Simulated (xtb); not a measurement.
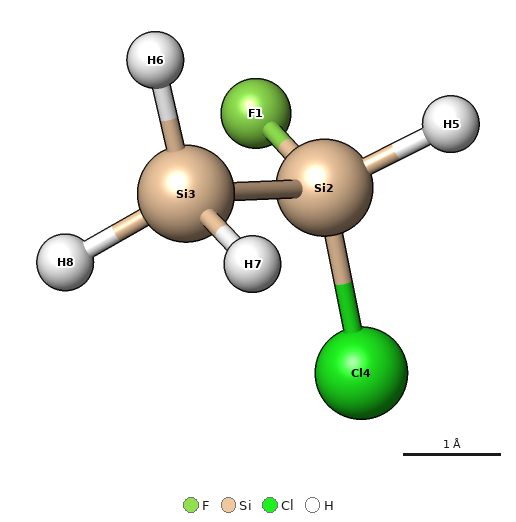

**Figure 1.** The structure (ball-and-stick view, seen at a tilt; atoms are numbered from 1 in the order of the input). Bond lengths as drawn: Cl–Si 2.05 Å, F–Si 1.60 Å, H–Si 1.48 to 1.49 Å and Si–Si 2.34 Å.

# Energy and gradient calculation, with input and output: Si2H4ClF

- system: Si2H4ClF
- method: GFN1-xTB (xtb 6.7.1)

The geometry comes from this level: PBE0-D4/def2-TZVP.

**Input file (start.xyz)**
```
8

F     -1.329000     1.796800     0.161200
Si    -0.382900     0.812800    -0.667700
Si     0.539000    -0.793000     0.761300
Cl    -1.534100    -0.130100    -2.075900
H      0.596600     1.655400    -1.392300
H      1.355700    -0.131100     1.812300
H      1.403500    -1.693800    -0.044400
H     -0.556600    -1.574100     1.389600
```

Launched with:
```bash
xtb start.xyz --json --gfn 1 --grad | tee start.out
```

**What the program printed**
```
* xtb version 6.7.1
   ID    Z sym.   atoms
    1    9 F      1
    2   14 Si     2, 3
    3   17 Cl     4
    4    1 H      5-8

           -------------------------------------------------
          |                Calculation Setup                |
           -------------------------------------------------

          program call               : xtb start.xyz --json --gfn 1 --grad
          coordinate file            : start.xyz
          omp threads                :                     1

           -------------------------------------------------
          |                 G F N 1 - x T B                 |
           -------------------------------------------------

      * Hamiltonian:
        H0-scaling (s, p, d)           1.850000    2.250000    2.000000
        zeta-weighting                 0.000000
      * Dispersion:
        s8                             2.400000
        a1                             0.630000
        a2                             5.000000
        s9                             0.000000
      * Repulsion:
        kExp                           1.500000
        rExp                           1.000000
      * Coulomb:
        alpha                          2.000000
        third order                    atomic
        anisotropic                    false
      * Halogen bond correction:
        rad-scale                      1.300000
        damping                        0.440000

          ...................................................
          :                      SETUP                      :
          :.................................................:
          :  # basis functions                  42          :
          :  # atomic orbitals                  39          :
          :  # shells                           19          :
          :  # electrons                        26          :
          :  # halogen bonds                     0          :
          :  max. iterations                   250          :
          :  Hamiltonian                  GFN1-xTB          :
          :  restarted?                      false          :
          :  GBSA solvation                  false          :
          :  PC potential                    false          :
          :  electronic temp.          300.0000000     K    :
          :  accuracy                    1.0000000          :
          :  -> integral cutoff          0.2500000E+02      :
          :  -> integral neglect         0.1000000E-07      :
          :  -> SCF convergence          0.1000000E-05 Eh   :
          :  -> wf. convergence          0.2000000E-04 e    :
          :  Broyden damping             0.4000000          :
          :  net charge                          0          :
          :  unpaired electrons                  0          :
          ...................................................

 iter      E             dE          RMSdq      gap      omega  full diag
   1    -15.4480521 -0.154481E+02  0.592E+00    4.72       0.0  T
   2    -15.4633511 -0.152990E-01  0.332E+00    4.57       1.0  T
   3    -15.4638832 -0.532147E-03  0.580E-01    4.41       1.0  T
   4    -15.4653058 -0.142253E-02  0.213E-01    4.48       1.0  T
   5    -15.4655204 -0.214611E-03  0.474E-02    4.50       1.0  T
   6    -15.4655269 -0.650614E-05  0.210E-02    4.49       1.7  T
   7    -15.4655271 -0.255623E-06  0.581E-03    4.49       6.1  T
   8    -15.4655272 -0.543837E-07  0.598E-04    4.49      59.2  T
   9    -15.4655272 -0.154142E-08  0.102E-04    4.49     347.4  T
  10    -15.4655272 -0.354703E-10  0.266E-05    4.49    1327.6  T

   *** convergence criteria satisfied after 10 iterations ***

         #    Occupation            Energy/Eh            Energy/eV
      -------------------------------------------------------------
         1        2.0000           -0.9188252             -25.0025
       ...           ...                  ...                  ...
         7        2.0000           -0.5349662             -14.5572
         8        2.0000           -0.4926372             -13.4053
         9        2.0000           -0.4838601             -13.1665
        10        2.0000           -0.4816973             -13.1076
        11        2.0000           -0.4805229             -13.0757
        12        2.0000           -0.4777449             -13.0001
        13        2.0000           -0.4154332             -11.3045 (HOMO)
        14                         -0.2503179              -6.8115 (LUMO)
        15                         -0.2399576              -6.5296
        16                         -0.1981539              -5.3920
        17                         -0.1815833              -4.9411
        18                         -0.1703998              -4.6368
       ...                                ...                  ...
        39                          1.4125878              38.4385
      -------------------------------------------------------------
                  HL-Gap            0.1651153 Eh            4.4930 eV
             Fermi-level           -0.3328755 Eh           -9.0580 eV

 SCC (total)                   0 d,  0 h,  0 min,  0.007 sec
 SCC setup                      ...        0 min,  0.000 sec (  0.941%)
 Dispersion                     ...        0 min,  0.000 sec (  0.386%)
 classical contributions        ...        0 min,  0.000 sec (  0.083%)
 integral evaluation            ...        0 min,  0.002 sec ( 23.334%)
 iterations                     ...        0 min,  0.002 sec ( 37.142%)
 molecular gradient             ...        0 min,  0.002 sec ( 36.316%)
 printout                       ...        0 min,  0.000 sec (  1.668%)

         :::::::::::::::::::::::::::::::::::::::::::::::::::::
         ::                     SUMMARY                     ::
         :::::::::::::::::::::::::::::::::::::::::::::::::::::
         :: total energy             -15.405567238330 Eh    ::
         :: gradient norm              0.025186955528 Eh/a0 ::
         :: HOMO-LUMO gap              4.493014877600 eV    ::
         ::.................................................::
         :: SCC energy               -15.465527200111 Eh    ::
         :: -> electrostatic           0.017494170357 Eh    ::
         :: repulsion energy           0.062798185557 Eh    ::
         :: dispersion energy         -0.002838223776 Eh    ::
         :: halogen bond corr.         0.000000000000 Eh    ::
         :: add. restraining           0.000000000000 Eh    ::
         :: total charge               0.000000000000 e     ::
         :::::::::::::::::::::::::::::::::::::::::::::::::::::

           -------------------------------------------------
          |                Property Printout                |
           -------------------------------------------------

    * Orbital Energies and Occupations

         #    Occupation            Energy/Eh            Energy/eV
      -------------------------------------------------------------
         1        2.0000           -0.9188252             -25.0025
         2        2.0000           -0.8439237             -22.9643
         3        2.0000           -0.6502896             -17.6953
         4        2.0000           -0.5950717             -16.1927
         5        2.0000           -0.5555990             -15.1186
         6        2.0000           -0.5538192             -15.0702
         7        2.0000           -0.5349662             -14.5572
         8        2.0000           -0.4926372             -13.4053
         9        2.0000           -0.4838601             -13.1665
        10        2.0000           -0.4816973             -13.1076
        11        2.0000           -0.4805229             -13.0757
        12        2.0000           -0.4777449             -13.0001
        13        2.0000           -0.4154332             -11.3045 (HOMO)
        14                         -0.2503179              -6.8115 (LUMO)
        15                         -0.2399576              -6.5296
        16                         -0.1981539              -5.3920
        17                         -0.1815833              -4.9411
        18                         -0.1703998              -4.6368
        19                         -0.1131955              -3.0802
        20                         -0.0797756              -2.1708
        21                         -0.0783332              -2.1316
        22                         -0.0716165              -1.9488
        23                         -0.0701015              -1.9076
        24                         -0.0629293              -1.7124
       ...                                ...                  ...
        39                          1.4125878              38.4385
      -------------------------------------------------------------
                  HL-Gap            0.1651153 Eh            4.4930 eV
             Fermi-level           -0.3328755 Eh           -9.0580 eV

  Mulliken/CM5 charges         n(s)   n(p)   n(d)
     1     -0.23235 -0.21128   1.764  5.468  0.000
     2      0.38179  0.23143   1.165  1.526  0.927
     3      0.21293 -0.02753   1.352  2.018  0.417
     4     -0.09626 -0.05254   1.889  5.216 -0.009
     5     -0.05679  0.02698   1.057  0.000  0.000
     6     -0.06944  0.01109   1.069  0.000  0.000
     7     -0.07425  0.00652   1.074  0.000  0.000
     8     -0.06564  0.01533   1.066  0.000  0.000

Wiberg/Mayer (AO) data.
largest (>0.10) Wiberg bond orders for each atom

 ---------------------------------------------------------------------------
     #   Z sym  total        # sym  WBO       # sym  WBO       # sym  WBO
 ---------------------------------------------------------------------------
     1   9      1.324 --     2      1.261
     2  14      4.619 --     4      1.368     1      1.261     3      0.967
                             5      0.907
     3  14      3.861 --     2      0.967     6      0.917     7      0.917
                             8      0.911
     4  17      1.475 --     2      1.368
     5   1      0.993 --     2      0.907
     6   1      0.988 --     3      0.917
     7   1      0.988 --     3      0.917
     8   1      0.989 --     3      0.911
 ---------------------------------------------------------------------------

Topologies differ in total number of bonds
Writing topology from bond orders to xtbtopo.mol

 dipole moment from electron density (au)
     X       Y       Z
   0.5469  -0.0626   0.1161  total (Debye):    1.430

           -------------------------------------------------
          | TOTAL ENERGY              -15.405567238330 Eh   |
          | GRADIENT NORM               0.025186955528 Eh/α |
          | HOMO-LUMO GAP               4.493014877600 eV   |
           -------------------------------------------------

------------------------------------------------------------------------
------------------------------------------------------------------------
 total:
 *  cpu-time:     0 d,  0 h,  0 min,  0.011 sec
 * ratio c/w:     1.000 speedup
 SCF:
 *  cpu-time:     0 d,  0 h,  0 min,  0.007 sec
 * ratio c/w:     1.000 speedup
```

**Standard error**
```
normal termination of xtb
```

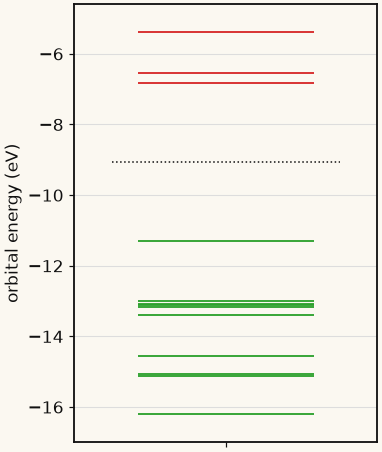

**Figure 2.** Orbital energies near the frontier; the dotted line parts filled from empty levels, and levels within 0.02 eV of each other stand side by side. Highest filled −11.30 eV, lowest empty −6.81 eV, 4.49 eV apart.

**Results in brief**

| quantity | value |
| --- | --- |
| outcome | converged |
| electrons treated | 26 |
| total energy | −15.405567 hartree |
| dispersion energy | −0.002838 hartree |
| basis functions | 42 |
| largest force | 0.576 eV/Å |
| HOMO | −11.30 eV |
| LUMO | −6.81 eV |
| dipole moment | 1.43 D |
| hardware | 1 thread of Arm Neoverse V2, 24 GiB of memory available, shared host |
| peak memory | 0.072 GiB |
